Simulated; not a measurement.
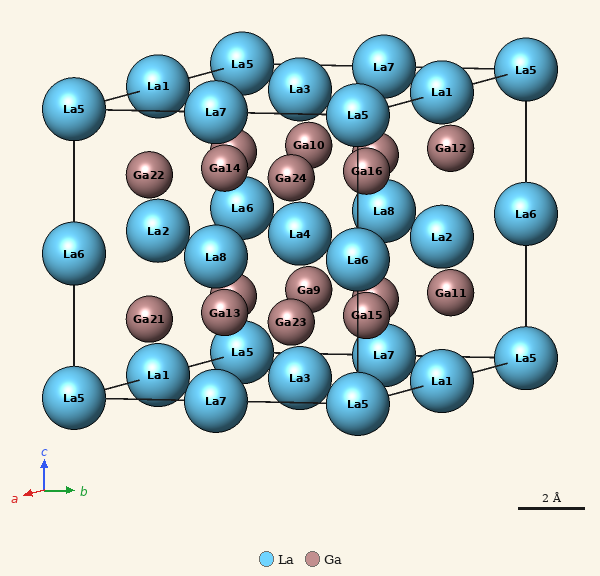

*The structure as given in the input (spheres-only view of the cell of the calculation, seen at an oblique angle; atoms are numbered from 1 in the order of the input). An atom can appear more than once, as a periodic image.*

**Single-point calculation of LaGa2 (part 1 of 2)**

System: LaGa2 (P6/mmm, 24 atoms in the cell).
Method: DFT, PBE, plane waves, PAW, no spin polarisation.

The structure was built on a prototype by a generator; it need not be a known phase. Figures and captions count atoms from 1; the log counts them from 0 in places.

## What the program printed
```
Engine: dft, aarch64-unknown-linux-gnu
Pseudopotentials: kind: paw
Pseudopotential: La, paw, valence charge 11, recommended cutoff 420 eV (normal), La.paw
Pseudopotential: Ga, paw, valence charge 13, recommended cutoff 420 eV (normal), Ga.paw
Functional definition: PBE
  parameter kappa = 0.804
  parameter beta = 0.06672455060314922
  exchange = pbe_x(kappa = kappa, mu = beta*pi^2/3)
  correlation = pbe_c(beta = beta)
Crystal: 24 atoms, lattice volume = 579.834 Å³
Basis set: ecut = 420 eV, 11279 PW (Γ), exchange–correlation on 120×120×120 points (8 copies of the dense FFT grid, shifted against one another)
Bands: 178, of which v1, the nominal top of the filled ones, is band 148 counted from 1 (147 counted from 0)
Symmetry: 192 space group operations
Space group: P6/mmm (ITA 191), of the structure as read, at distance tolerance 8.3e-5 Å
k-points: 6 of 27
Non-local potential: La, projectors of the file, l = 0: 3, l = 1: 2, l = 2: 2, l = 3: 3
Non-local potential: Ga, projectors of the file, l = 0: 2, l = 1: 2, l = 2: 3, l = 3: 1
PAW form: soft (Blöchl's): semilocal exchange-correlation on the pseudo side does not see the compensation charge
PAW one-centre angular grid: La, 590 points (default); XC on 64 Gauss nodes
PAW one-centre angular grid: Ga, 590 points (default); XC on 64 Gauss nodes
Initial density: superposition of atomic densities (neutral atoms: chi_scale 0, normalization atom), corrected by the library's trained network
Initial wavefunctions: pseudopotential atomic-orbital guess
Functional: x = pbe(κ = 0.804, μ = 0.2195149727645171), c = pbe(β = 0.06672455060314922)
SCF iter   1: F=—  HF=-110545.888245 eV  |F-HF|=—  |Δ(HF+E_count)|=         —  Δρ=1.59e-3  dr2=3.78e-2  ethr=1.77e-3  ⟨swp⟩=6.8  Hψ=4515  notcnv=0  defer=6
preconditioner: auto → Kerker (q_TF=auto, 2.439 Å⁻¹)  [metal: Δε(μ)=0.021 eV  Ē_g=13.388 eV  σ=0.050 eV  W_gap=0.23  n_scr=144 (ndim 16)  ℏωp=25.8 eV  f_vac=0.000  D(μ)=15.84/eV (n_scr^D=108)]
SCF iter   2: F=—  HF=-110545.888007 eV  |F-HF|=—  |Δ(HF+E_count)|=   2.38e-4  Δρ=1.57e-3  dr2=3.70e-2  ethr=1.28e-5  ⟨swp⟩=2.2  Hψ=1815  notcnv=0  defer=24  κ⁻¹=1.0e0(r=1)
SCF iter   3: F=—  HF=-110545.884640 eV  |F-HF|=—  |Δ(HF+E_count)|=   3.37e-3  Δρ=1.27e-3  dr2=2.29e-2  ethr=1.25e-5  ⟨swp⟩=1.0  Hψ=935  notcnv=0  defer=24  κ⁻¹=3.7e-2(r=2)
SCF iter   4: F=—  HF=-110545.880595 eV  |F-HF|=—  |Δ(HF+E_count)|=   4.04e-3  Δρ=5.08e-4  dr2=1.94e-3  ethr=7.74e-6  ⟨swp⟩=3.2  Hψ=1981  notcnv=0  defer=24  κ⁻¹=1.9e-4(r=3)
SCF iter   5: F=—  HF=-110545.879769 eV  |F-HF|=—  |Δ(HF+E_count)|=   8.27e-4  Δρ=3.08e-4  dr2=9.08e-4  ethr=6.55e-7  ⟨swp⟩=2.0  Hψ=1580  notcnv=0  defer=24  κ⁻¹=1.3e-5(r=4)
SCF iter   6: F=—  HF=-110545.879492 eV  |F-HF|=—  |Δ(HF+E_count)|=   2.77e-4  Δρ=2.72e-4  dr2=6.33e-4  ethr=3.07e-7  ⟨swp⟩=2.0  Hψ=1435  notcnv=0  defer=24  κ⁻¹=7.2e-6(r=5)
SCF iter   7: F=—  HF=-110545.879806 eV  |F-HF|=—  |Δ(HF+E_count)|=   3.14e-4  Δρ=1.87e-4  dr2=4.40e-4  ethr=2.14e-7  ⟨swp⟩=2.0  Hψ=1868  notcnv=0  defer=24  κ⁻¹=3.2e-7(r=6)
SCF iter   8: F=—  HF=-110545.879664 eV  |F-HF|=—  |Δ(HF+E_count)|=   1.42e-4  Δρ=1.56e-4  dr2=2.65e-4  ethr=1.49e-7  ⟨swp⟩=1.3  Hψ=966  notcnv=0  defer=24  κ⁻¹=3.1e-7(r=7)
SCF iter   9: F=—  HF=-110545.879415 eV  |F-HF|=—  |Δ(HF+E_count)|=   2.49e-4  Δρ=7.34e-5  dr2=3.32e-5  ethr=8.94e-8  ⟨swp⟩=2.0  Hψ=1634  notcnv=0  defer=24  κ⁻¹=9.8e-8(r=8)
SCF iter  10: F=—  HF=-110545.879423 eV  |F-HF|=—  |Δ(HF+E_count)|=   8.38e-6  Δρ=3.24e-5  dr2=8.47e-6  ethr=1.12e-8  ⟨swp⟩=2.2  Hψ=1869  notcnv=0  defer=37  κ⁻¹=5.7e-8(r=9)
SCF iter  11: F=—  HF=-110545.879422 eV  |F-HF|=—  |Δ(HF+E_count)|=   1.24e-6  Δρ=1.94e-5  dr2=4.32e-6  ethr=2.86e-9  ⟨swp⟩=2.2  Hψ=1631  notcnv=0  defer=37  κ⁻¹=3.2e-8(r=10)
SCF iter  12: F=—  HF=-110545.879421 eV  |F-HF|=—  |Δ(HF+E_count)|=   1.57e-6  Δρ=5.56e-6  dr2=6.07e-7  ethr=1.46e-9  ⟨swp⟩=2.3  Hψ=1813  notcnv=0  defer=37  κ⁻¹=1.3e-9(r=11)
SCF iter  13: F=—  HF=-110545.879421 eV  |F-HF|=—  |Δ(HF+E_count)|=   2.51e-8  Δρ=7.12e-6  dr2=5.89e-7  ethr=2.05e-10  ⟨swp⟩=2.0  Hψ=1823  notcnv=0  defer=37  κ⁻¹=7.9e-10(r=12)
SCF iter  14: F=—  HF=-110545.879421 eV  |F-HF|=—  |Δ(HF+E_count)|=   9.15e-8  Δρ=2.63e-6  dr2=9.52e-8  ethr=3.38e-11  ⟨swp⟩=22.8  Hψ=6756  notcnv=0  κ⁻¹=3.2e-11(r=13)
SCF iter  15: F=—  HF=-110545.879421 eV  |F-HF|=—  |Δ(HF+E_count)|=   1.92e-8  Δρ=2.29e-6  dr2=7.05e-8  ethr=3.22e-11  ⟨swp⟩=3.8  Hψ=2997  notcnv=0  κ⁻¹=2.6e-11(r=14)
SCF iter  16: F=-110545.879421 eV  HF=-110545.879421 eV  |F-HF|=2.45e-8  |Δ(HF+E_count)|=   1.67e-8  Δρ=3.99e-7  dr2=1.25e-9  ethr=2.38e-11  ⟨swp⟩=6.0  Hψ=3692  notcnv=0
SCF 1 converged in 16 iterations: F = -110545.879421 eV  dr2 = 1.25e-9
  greatest PAW one-centre occupation: 0.994 electrons in one spin orbital (limit 2), on the Ga atom at site 23 (counted from 0), in its partial waves of l = 2
```

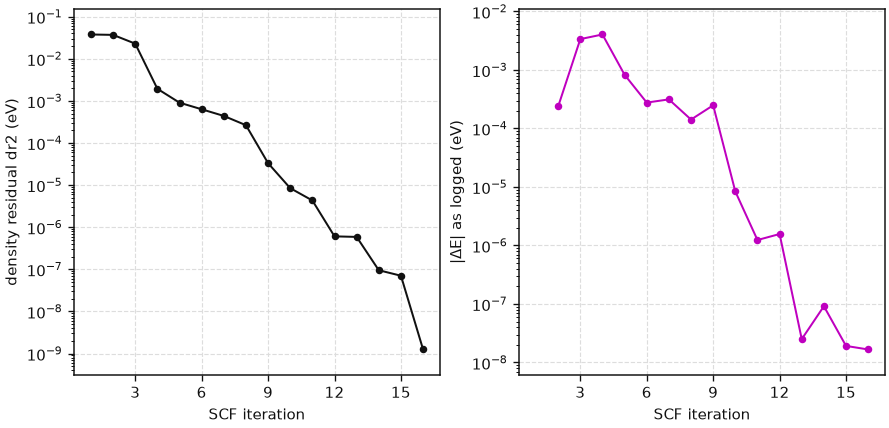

*Convergence of the self-consistent field: density residual dr2 and size of the energy change against the SCF iteration.*

The residual falls at every step.

```
SCF converged after 16 iterations
Stability not checked: this state was not tested for a lower state beside it, because the mixer in use, unlike msr1, does not test its closes by its own steps (another_mixer; see scf.mixing.algorithm and scf.lower_state_search)
Free energy (F): -110545.879421 eV
Harris-Foulkes:  -110545.879421 eV  (|F-HF|=2.45e-8)
Internal energy: -110545.860937 eV  (E = F + TS)
E sigma→0 (E₀):  -110545.870179 eV
Entropy (-TS):   -0.018484 eV (-0.770 meV/atom)
Fermi energy:    10.256736 eV
--- Per-component energies (eV) ---
  E_band       = -774.679672
  E_kinetic    = 3384.392594
  E_local      = -35325.803991  (includes V_loc(G=0)·N_el)
  E_nonlocal   = 7516.765754
  E_hartree    = 16395.425319
  E_xc         = -2227.835354
  E_vxc        = -2117.862299  (∫ρ·V_xc dr)
  E_paw        = -75112.657711  (= ΣΔE_a)
  E_vpaw       = -7023.017270  (= ΣTr[D̂ρ^β])
  E_aug_tail   = -0.001608  (compensation charges beyond the density's cutoff)
  E_ewald      = -25176.145939
  E_smearing   = -0.018484  (= −TS)
  E_closure    = -0.000000  (closes the sum)
  Σ components = -110545.879421   (vs F -110545.879421, Δ=0.00e0)
--- Forces (eV/Å), atoms counted from 1 ---
  atom   1  La    -0.00000000    -0.00000000    -0.00000000
  atom   2  La    -0.00000000    -0.00000000     0.00000000
  atom   3  La    -0.00000000     0.00000000    -0.00000000
  atom   4  La    -0.00000000     0.00000000    -0.00000000
  atom   5  La     0.00000000     0.00000000    -0.00000000
  atom   6  La    -0.00000000    -0.00000000     0.00000000
  atom   7  La     0.00000000     0.00000000    -0.00000000
  atom   8  La    -0.00000000    -0.00000000     0.00000000
  atom   9  Ga    -0.00000000    -0.00000000    -0.00000000
  atom  10  Ga    -0.00000000    -0.00000000     0.00000000
  atom  11  Ga    -0.00000000    -0.00000000    -0.00000000
  atom  12  Ga    -0.00000000    -0.00000000    -0.00000000
  atom  13  Ga    -0.00000000    -0.00000000     0.00000000
  atom  14  Ga    -0.00000000    -0.00000000     0.00000000
  atom  15  Ga     0.00000000    -0.00000000     0.00000000
  atom  16  Ga    -0.00000000    -0.00000000     0.00000000
  atom  17  Ga     0.00000000     0.00000000     0.00000000
  atom  18  Ga     0.00000000     0.00000000     0.00000000
  atom  19  Ga     0.00000000     0.00000000     0.00000000
  atom  20  Ga     0.00000000     0.00000000     0.00000000
  atom  21  Ga     0.00000000     0.00000000    -0.00000000
  atom  22  Ga     0.00000000     0.00000000    -0.00000000
  atom  23  Ga    -0.00000000     0.00000000     0.00000000
  atom  24  Ga     0.00000000     0.00000000     0.00000000
  max |Σ_I F_I| component: 1.50e-17 eV/Å
--- Stress (GPa, compression-positive) ---
       -0.003553      -0.000000      -0.000000
       -0.000000      -0.003553       0.000000
       -0.000000       0.000000      -0.090797
  P = ⅓ Tr σ = -0.0326 GPa (-0.326 kbar)
--- Band table (eV; the first three rows and the last of 6) ---
  k-point 0: bands = ["-22.2737", "-22.2643", "-22.2502", "-22.2502", "-22.2502", "-22.2419", "-22.2419", "-22.2419", "-6.2600", "-6.1689", "-6.1689", "-6.1689", "-6.1411", "-6.1411", "-6.1411", "-6.1088", "-6.1088", "-6.1088", "-5.9801", "-5.9616", "-5.9616", "-5.9616", "-5.8916", "-5.8916", "-5.8916", "-5.8821", "-5.8821", "-5.8821", "-5.8167", "-5.8167", "-5.7975", "-5.7975", "-4.3172", "-4.3172", "-4.3172", "-4.2969", "-4.2969", "-4.2969", "-4.2943", "-4.2943",
      "-4.2943", "-4.2899", "-4.2899", "-4.2899", "-4.2049", "-4.1862", "-4.1549", "-4.1549", "-4.1549", "-4.1519", "-4.1519", "-4.1519", "-4.1446", "-4.1446", "-4.1442", "-4.1442", "-4.1397", "-4.1397", "-4.1397", "-4.1136", "-4.1136", "-4.1083", "-4.1083", "-4.0843", "-4.0843", "-4.0843", "-4.0688", "-4.0688", "-4.0688", "-4.0105", "-4.0105", "-4.0105", "-3.9886", "-3.9886", "-3.9601", "-3.9601", "-3.9416", "-3.9416", "-3.9416", "-3.9268",
      "-3.9268", "-3.9268", "-3.8980", "-3.8980", "-3.8980", "-3.8882", "-3.8882", "-3.8825", "-3.8825", "-3.8825", "-3.8613", "-3.8613", "-3.8613", "-3.8609", "-3.8609", "-3.8601", "-3.8601", "-3.8601", "-3.8427", "-3.8350", "-3.7873", "-3.7873", "-3.7873", "-3.7871", "-3.7871", "-3.7871", "-3.7742", "-3.7742", "-3.7742", "-3.7691", "-3.7691", "-3.7691", "1.3663", "2.4373", "3.2248", "3.2248", "3.2248", "3.7922", "3.7922", "3.7922",
      "4.4521", "4.4521", "4.4521", "5.4758", "5.4758", "5.4758", "6.9285", "8.3936", "8.3936", "8.3936", "8.9187", "8.9187", "8.9187", "9.3968", "9.3968", "9.3968", "9.4442", "9.4442", "9.4442", "9.6284", "9.6284", "9.6284", "9.6763", "9.6763", "10.0463", "10.0510", "10.0510", "10.0510", "10.2035", "10.6169", "10.6169", "10.6746", "11.2909", "11.2909", "11.7370", "11.7370", "11.7370", "11.7752", "11.7752", "11.7752",
      "11.8547", "11.8834", "11.9885", "11.9885", "12.0763", "12.0763", "12.1330", "12.1330", "12.1330", "12.1381", "12.2521", "12.2521", "12.2521", "12.2653", "12.2653", "12.2653", "12.2890", "12.2890"]
```

The run behind this (24 atoms in its input) took 9.5 s of wall time on 8 threads of Arm Neoverse V2, with a peak memory of 3.3 GiB. Launch command: `dft run input.yaml --threads 8 --pin off --max-ram 14336MiB --backend cpu --events-out ev --progress --plain --runs-dir out`. The host was shared, and the program was a development build.
